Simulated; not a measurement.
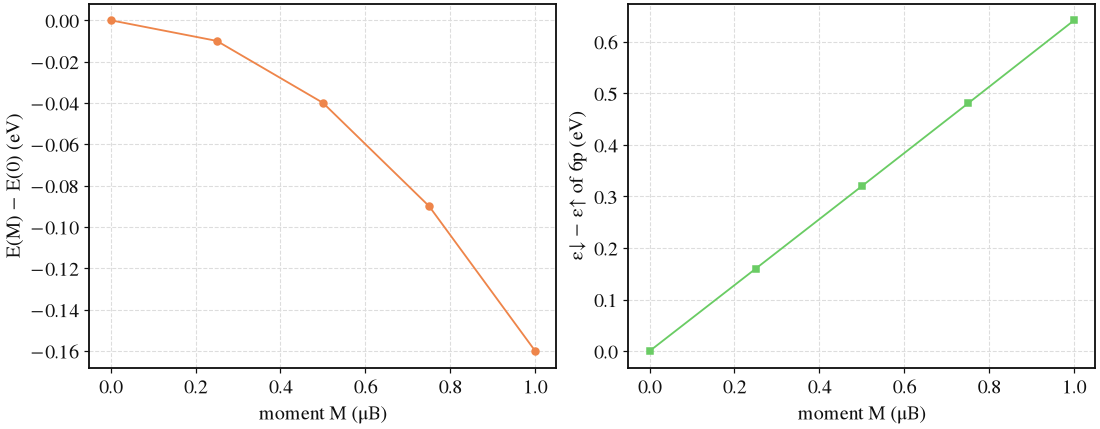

For Rn⁺ in [Xe] 4f14 5d10 6s2 6p5, the spin moment of the 6p shell is fixed at a series of values. All numbers are computed, not measured: scalar-relativistic Kohn-Sham, PBEsol, spin-polarised, spherical densities, finite nucleus (the in-house radial solver). The plot shows the energy and the exchange splitting.

Q: Describe both curves.

A: The energy falls with the moment, to −0.160 eV at M = 1 μB, the largest moment run; with one electron or hole in the shell the exact energy would hardly depend on M, so most of the fall is the functional's fractional-spin error. A fit E = −I M²/4 gives an exchange integral I of about 0.64 eV, and the exchange splitting grows nearly in proportion to M, to 0.642 eV (0.64 eV per μB).

Timing: 5 timed runs behind this took 0.3 to 0.36 s of wall time each (median 0.31 s), on one thread (processor not recorded).
